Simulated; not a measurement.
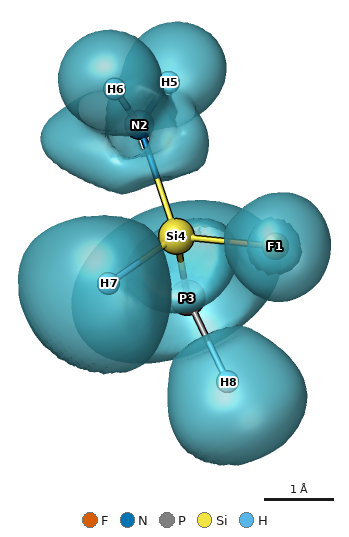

The picture shows: FH$_{4}$NPSi (doublet). Isosurface of the electron localisation function at 0.75 (cyan), seen at an oblique angle. Core shells and regions of very low density are left out.

Geometry: B3LYP/6-31G*.

The calculation used isolated molecule in a Gaussian basis; Kohn-Sham density functional theory, functional PBE0.

Input

```
crystal:
  periodic: [false, false, false]
  atoms:
    - {symbol: F, position_ang: [0.158216, -1.357010, -0.697232]}
    - {symbol: N, position_ang: [-1.079326, -0.880803, 1.780568]}
    - {symbol: P, position_ang: [-2.136951, 0.852578, -0.705541]}
    - {symbol: Si, position_ang: [-1.239698, -1.067115, 0.081476]}
    - {symbol: H, position_ang: [-0.675543, -0.042579, 2.181330]}
    - {symbol: H, position_ang: [-0.912761, -1.687061, 2.371561]}
    - {symbol: H, position_ang: [-2.088126, -2.263657, -0.146427]}
    - {symbol: H, position_ang: [-2.003060, 0.452616, -2.072773]}
basis:
  gaussian:
    orbitals: def2-TZVPD
magnetization:
  spin_polarized: true
  initial_magnetization: 1
hamiltonian:
  xc: {name: PBE0}
output:
  forces: true
  orbitals: {seedname: orbitals}
```

Command:

```sh
dft run input.yaml --threads 1 --pin off --max-ram 2610MiB --events-out events.jsonl --progress --plain --runs-dir runs
```

> Describe the localisation domains.

The surface consists of two regions around hydrogen nuclei, one region on P in which the atom's valence shell and bonds are merged, one region wrapped around F (its lone pairs, merged into a ring or cap) and one joined region spread over several atoms (H, N), in which their bonds and any lone pairs are merged.

Values along some short contacts:
Si–F (1.63 Å): the ELF peaks at about 0.85 in the valence shell of F, 0.6 Å from its nucleus, and is about 0.55 at the midpoint. Si–N (1.72 Å): the ELF peaks at about 0.90 between the atoms; a shared but strongly polarised pair.

Timing: the run behind this (8 atoms in its input) needed 9 s of wall time on one thread of AMD EPYC 9R45 (Zen 5). The host was shared with other jobs. The program was a development build.
